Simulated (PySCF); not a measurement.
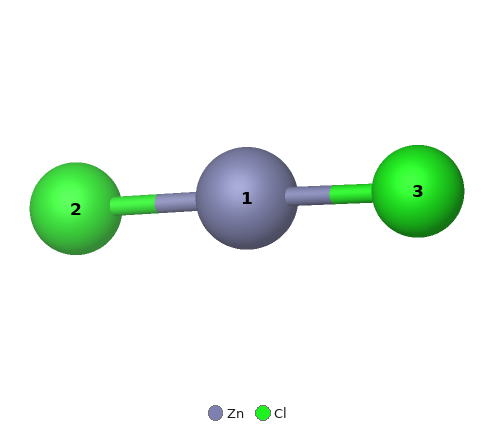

The atoms are numbered. Computed geometry: PBE0-D3(BJ)/def2-SVP optimisation. No frequency run is at hand to confirm it as a minimum.

Which atoms are bonded, and how long are the bonds?

| bond | length (Å) |
| --- | --- |
| Zn1–Cl2 | 2.097 |
| Zn1–Cl3 | 2.097 |

Timing: the PBE0-D3(BJ)/def2-SVP geometry optimisation behind this (3 atoms in its input) needed 5 s of wall time on one thread (processor not recorded).
